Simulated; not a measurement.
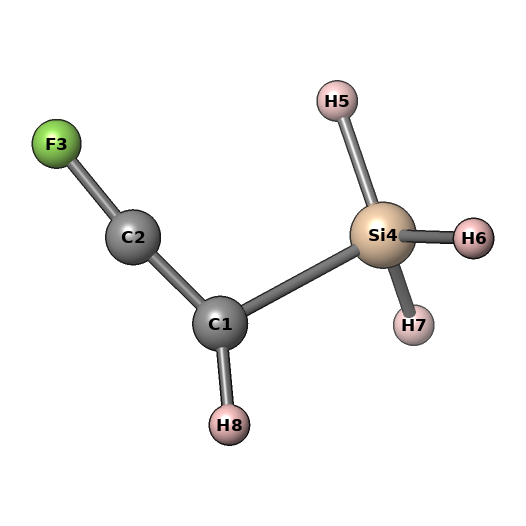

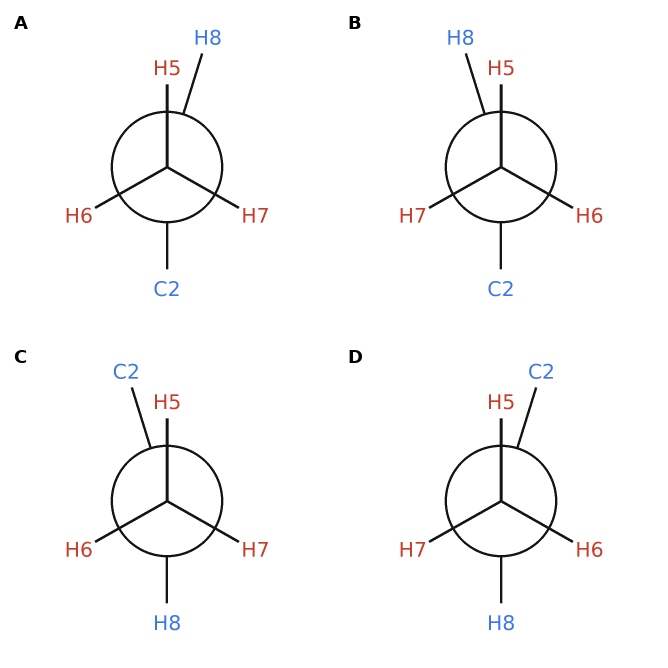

Distant atoms are faded towards the background colour. Bonds that would overlap in a projection are set slightly apart. Charge +1, singlet. The geometry was computed by an optimisation with PBE0-D4/def2-TZVP. No frequency run is at hand to confirm it as a minimum.

**Which Newman projection shows the view along Si4–C1, with Si4 in front?**

C. The torsion angle H5–Si4–C1–C2 is 0°, synperiplanar (eclipsed).

Cost: the PBE0-D4/def2-TZVP run behind this (8 atoms in its input) needed 22 s of wall time on 2 threads of Intel Xeon Platinum 8488C. The host was shared, and the program was a development build.
